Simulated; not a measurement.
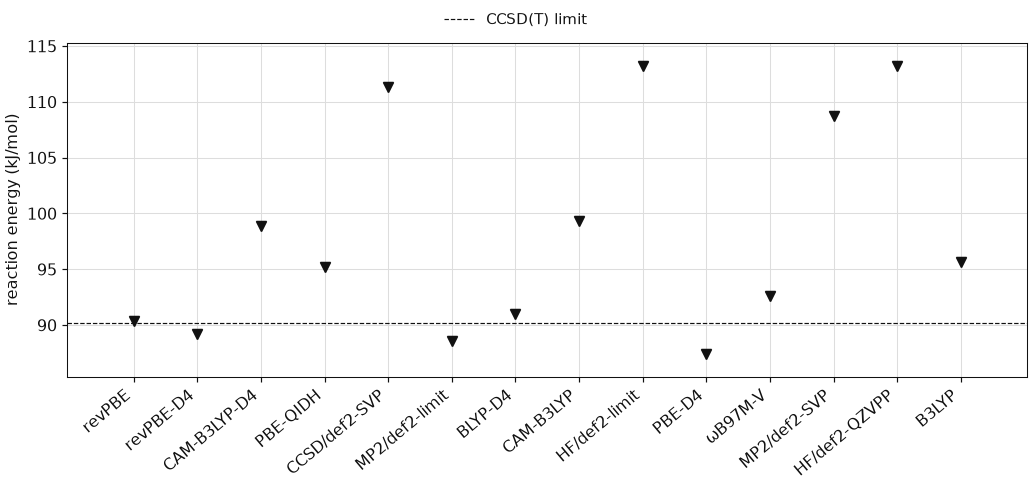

Electronic reaction energy of CH₅AlBN ([CH3][Al]1[BH][NH]1) → CH₅AlBN ([NH2][Al]1[BH][CH2]1) (SMILES in brackets) at several levels (functionals in def2-TZVPP unless a basis is named), isolated molecules at PBE0-D4 triple-zeta geometries, minima by their frequencies, no zero-point or thermal terms. The line is frozen-core CCSD(T) at the basis limit (MP2 extrapolated from triple and quadruple zeta, plus CCSD(T) less MP2 in a smaller set). PBE-QIDH holds a correlation term that converges slowly with the basis, so part of the distance to the limit is basis error. No dispersion term is added to revPBE, PBE-QIDH, CAM-B3LYP and B3LYP. The distance of CCSD/def2-SVP and MP2/def2-SVP to the limit includes basis error.

Question: Which level comes closest to the line (CCSD(T) limit), and which misses most?

Answer: Closest revPBE (90.4 kJ/mol), against 90.2 kJ/mol; farthest HF/def2-QZVPP (113.2 kJ/mol).

Question: Give the values.

Answer:
| level | kJ/mol | less CCSD(T) limit |
| --- | --- | --- |
| revPBE | 90.4 | 0.2 |
| revPBE-D4 | 89.2 | −1.0 |
| CAM-B3LYP-D4 | 98.8 | 8.7 |
| PBE-QIDH | 95.2 | 5.1 |
| CCSD/def2-SVP | 111.3 | 21.2 |
| MP2/def2-limit | 88.6 | −1.6 |
| BLYP-D4 | 91.0 | 0.8 |
| CAM-B3LYP | 99.3 | 9.2 |
| HF/def2-limit | 113.2 | 23.0 |
| PBE-D4 | 87.4 | −2.8 |
| ωB97M-V | 92.6 | 2.4 |
| MP2/def2-SVP | 108.7 | 18.5 |
| HF/def2-QZVPP | 113.2 | 23.1 |
| B3LYP | 95.7 | 5.5 |
| CCSD(T) limit | 90.2 | 0.0 |
